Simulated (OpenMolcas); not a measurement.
Single-point calculation of NF$_{3}$ (part 1 of 2)

NF$_{3}$, SMILES FN(F)F, computed with MP2/cc-pVTZ, RHF (OpenMolcas 26.06).

The geometry comes from this level: PBE0-D4/def2-TZVP.

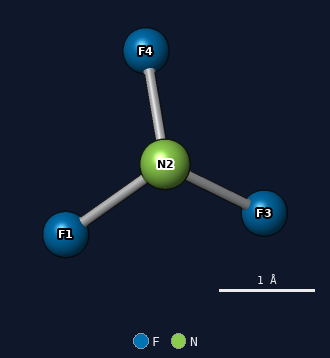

**Figure 1.** The structure (ball-and-stick view, seen on its broad side; atoms are numbered from 1 in the order of the input).

Summary:

| quantity | value |
| --- | --- |
| outcome | converged |
| total energy | −353.643042 hartree |
| SCF energy | −352.678330 hartree |
| MP2 energy | −353.643042 hartree |
| correlation energy | −0.964712 hartree |
| basis functions | 120 |
| HOMO of the SCF reference | −15.09 eV |
| LUMO of the SCF reference | 6.67 eV |
| hardware | 1 thread of Arm Neoverse V1, 24 GiB of memory available, shared host |
| wall time | 19 s |
| peak memory | 0.76 GiB |

The input:
```
>>> EXPORT MOLCAS_PRINT=2

&GATEWAY
 BasLib
 $CurrDir
 Coord
 4
 angstrom
 F        0.614010       0.000340       1.066930
 N        0.353420      -0.074150      -0.266250
 F       -0.636280      -1.006490      -0.312240
 F       -0.331150       1.080310      -0.488440
 Basis
 cc-pVTZ
 Group
 NoSym

&SEWARD

&SCF
 Thresholds
 1e-10 1e-07 1e-07 1e-05
 PrOrbitals
 1 2

&MBPT2
 Frozen
 4
```

Launched with:
```bash
export MOLCAS_MEM=1860
pymolcas test.inp > test.log
```

What the program printed:
```
--- Start Module: gateway ---

                                              &GATEWAY

                       available to each process: 1.9 GB of memory, 1 thread

 Basis Set     1 Label: F.CC-PVTZ
 Basis set is read from library:.
 basistype.tbl is not found

 Basis Set     2 Label: N.CC-PVTZ
 Basis set is read from library:.
 basistype.tbl is not found

 Basis Set     3 Label: F.CC-PVTZ
 Basis set is read from library:.
 basistype.tbl is not found

++    Symmetry information:
      ---------------------

                    Character Table for C1

                             E
                    a        1  x, y, xy, Rz, z, xz, Ry, yz, Rx, I
--

++    Basis set information:
      ----------------------

      Basis set label: F.CC-PVTZ.........

      Electronic valence basis set:
      ------------------
      Associated Effective Charge   9.000000 au
      Associated Actual Charge      9.000000 au
      Nuclear Model: Point charge

      Shell  nPrim  nBasis  Cartesian Spherical Contaminant
         s      10       4        X
         p       5       3        X
         d       2       2                 X
         f       1       1                 X

      Basis set label: N.CC-PVTZ.........

      Electronic valence basis set:
      ------------------
      Associated Effective Charge   7.000000 au
      Associated Actual Charge      7.000000 au
      Nuclear Model: Point charge

      Shell  nPrim  nBasis  Cartesian Spherical Contaminant
         s      10       4        X
         p       5       3        X
         d       2       2                 X
         f       1       1                 X

      Basis set label: F.CC-PVTZ.........

      Electronic valence basis set:
      ------------------
      Associated Effective Charge   9.000000 au
      Associated Actual Charge      9.000000 au
      Nuclear Model: Point charge

      Shell  nPrim  nBasis  Cartesian Spherical Contaminant
         s      10       4        X
         p       5       3        X
         d       2       2                 X
         f       1       1                 X
--

++    Molecular structure info:
      -------------------------

                    ************************************************
                    **** Cartesian Coordinates / bohr, angstrom ****
                    ************************************************

     Center  Label                x              y              z                     x              y              z
        1      F1               1.160311       0.000643       2.016205              0.614010       0.000340       1.066930
        2      N2               0.667867      -0.140123      -0.503140              0.353420      -0.074150      -0.266250
        3      F3              -1.202395      -1.901990      -0.590048             -0.636280      -1.006490      -0.312240
        4      F4              -0.625783       2.041490      -0.923018             -0.331150       1.080310      -0.488440

                    ***************************************
                    *    InterNuclear Distances / bohr    *
                    ***************************************

               1 F1            2 N2            3 F3            4 F4
    1 F1       0.000000
    2 N2       2.570878        0.000000
    3 F3       3.999368        2.570916        0.000000
    4 F4       3.999278        2.570849        3.999299        0.000000

                    *******************************************
                    *    InterNuclear Distances / angstrom    *
                    *******************************************

               1 F1            2 N2            3 F3            4 F4
    1 F1       0.000000
    2 N2       1.360450        0.000000
    3 F3       2.116375        1.360470        0.000000
    4 F4       2.116327        1.360435        2.116338        0.000000

                    **************************************
                    *    Valence Bond Angles / degree    *
                    **************************************
                          Atom centers                 Phi
                      1 F1       2 N2       3 F3       102.12
                      1 F1       2 N2       4 F4       102.12
                      3 F3       2 N2       4 F4       102.12
--

            Nuclear Potential Energy            134.27605955 au

--- Stop Module: gateway /rc=_RC_ALL_IS_WELL_ ---

--- Start Module: seward ---

                                              &SEWARD

                       available to each process: 1.9 GB of memory, 1 thread

               SEWARD will generate:
                  Multipole Moment integrals up to order  2
                  Kinetic Energy integrals
                  Nuclear Attraction integrals (point charge)
                  One-Electron Hamiltonian integrals
                  Velocity integrals
                  Orbital angular momentum around ( -0.0470   0.0099   0.0354 )
                  Velocity quadrupole around ( -0.0470   0.0099   0.0354 )
                  Two-Electron Repulsion integrals

                   Integrals are discarded if absolute value <: 1.00E-14
                   Integral cutoff threshold is set to       <: 1.00E-16

            Nuclear Potential Energy            134.27605955 au

      Basis set specifications :
      Symmetry species         a
      Basis functions          120

--- Stop Module: seward /rc=_RC_ALL_IS_WELL_ ---
--- Module seward spent 5 seconds ---

--- Start Module: scf ---

                                                &SCF

                       available to each process: 1.9 GB of memory, 1 thread

++    Input section:
      --------------

      Header of the integral files:

      Cartesian coordinates in angstrom:
      -----------------------------------------------------
      No.  Label        X            Y            Z
      -----------------------------------------------------
       1   F1         0.61401000   0.00034000   1.06693000
       2   N2         0.35342000  -0.07415000  -0.26625000
       3   F3        -0.63628000  -1.00649000  -0.31224000
       4   F4        -0.33115000   1.08031000  -0.48844000
      -----------------------------------------------------
      Nuclear repulsion energy =  134.27605955
--

++    Orbital specifications:
      -----------------------

      Symmetry species               1
                                     a
      Frozen orbitals                0
      Occupied orbitals             17
      Secondary orbitals           103
      Deleted orbitals               0
      Total number of orbitals     120
      Number of basis functions    120
--

      Molecular charge                           0.000

++    Optimization specifications:
      ----------------------------

      SCF Algorithm: Conventional
      Minimized density differences are used
      Number of density matrices in core                 5
      Maximum number of NDDO SCF iterations            400
      Maximum number of HF SCF iterations              400
      Threshold for SCF energy change             1.00E-10
      Threshold for density matrix                1.00E-07
      Threshold for Fock matrix                   1.00E-07
      Threshold for linear dependence             1.00E-09
      Threshold at which DIIS is turned on        1.50E-01
      Maximum depth in the DIIS procedure                5
      Maximum depth in the BFGS Hessian update          30
      Threshold at which QNR/C2DIIS is turned on  7.50E-02
      Threshold for Norm(delta) (QNR/C2DIIS)      1.00E-05
      All orbitals punched on: SCFORB
--

      Input vectors read from INPORB
      Orbital file label: *Guess orbitals

++ Convergence information
                                   SCF        iterations: Energy and convergence statistics

Iter     Tot. SCF        One-elec.       Two-elec.     Energy      Max Dij or  Max Fij      DNorm      TNorm      AccCon     Time
         Energy          Energy          Energy        Change      Delta Norm                                                in Sec.
   1  -352.257246479  -755.606571292   269.073265264   0.00E+00    2.82E-01*   1.90E-01*    8.87E+00   1.94E+02   None         1.
   2  -352.566518323  -758.256786749   271.414208877  -3.09E-01*   1.65E-01*   1.37E-01*    2.70E+00   1.95E+02   EDIIS        1.
   3  -352.623818009  -758.428827244   271.528949687  -5.73E-02*   4.08E-02*   5.60E-02*    1.36E+00   1.95E+02   EDIIS        1.
   4  -352.674240950  -757.763985845   270.813685347  -5.04E-02*   9.53E-03*   1.23E-02*    2.22E-01   1.95E+02   c2DIIS       1.
   5  -352.678258255  -758.079453400   271.125135596  -4.02E-03*   4.26E-03*   1.95E-03*    5.63E-02   1.95E+02   QNRc2DIIS    1.
   6  -352.678316536  -758.021071226   271.066695142  -5.83E-05*   3.09E-03*   9.13E-04*    1.22E-02   1.95E+02   QNRc2DIIS    1.
   7  -352.678329756  -758.039680089   271.085290785  -1.32E-05*   5.03E-04*   2.33E-04*    3.65E-03   1.95E+02   QNRc2DIIS    1.
   8  -352.678330242  -758.039307029   271.084917238  -4.87E-07*   2.29E-04*   1.14E-04*    7.82E-04   1.95E+02   QNRc2DIIS    1.
   9  -352.678330390  -758.039432265   271.085042327  -1.47E-07*   4.31E-05*   1.63E-05*    1.69E-04   1.95E+02   QNRc2DIIS    0.
  10  -352.678330395  -758.039639860   271.085249917  -5.04E-09*   2.90E-05*   6.63E-06*    5.28E-05   1.95E+02   QNRc2DIIS    1.
  11  -352.678330396  -758.039619158   271.085229214  -1.08E-09*   2.84E-06    1.02E-06*    4.01E-04   1.95E+02   QNRc2DIIS    1.
  12  -352.678330396  -758.039604932   271.085214988  -1.97E-11    5.68E-07    2.38E-07*    4.57E-04   1.95E+02   QNRc2DIIS    1.
  13  -352.678330396  -758.039604746   271.085214801   3.41E-13*   1.90E-07    7.52E-08     2.10E-04   1.95E+02   QNRc2DIIS    1.
  14  -352.678330396  -758.039604771   271.085214826   9.09E-13*   5.53E-08    1.76E-08     7.76E-03   1.95E+02   QNRc2DIIS    1.
  15  -352.678330396  -758.039604776   271.085214831  -1.82E-12    1.12E-08    3.18E-09     1.95E-02   1.95E+02   QNRc2DIIS    1.

       Convergence after  15 Iterations
--

 *****************************************************************************************************************************
 *                                             SCF/KS-DFT Program, Final results                                             *
 *                                                       Final Results                                                       *
 *****************************************************************************************************************************

::    Total SCF energy                               -352.6783303959
      One-electron energy                            -758.0396047757
      Two-electron energy                             271.0852148314
      Nuclear repulsion energy                        134.2760595485
      Kinetic energy (interpolated)                   352.2643220931
      Virial theorem                                    1.0011752774
      Total spin, S(S+1)                                0.0000000000
      Total spin, S                                     0.0000000000
      Max non-diagonal density matrix element           0.0000000085
      Max non-diagonal Fock matrix element              0.0000000011

      All orbitals with orbital energies smaller than  E(LUMO)+0.5 are printed

++    Molecular orbitals:
      -------------------

      Title: SCF orbitals

      Molecular orbitals for symmetry species 1: a
```
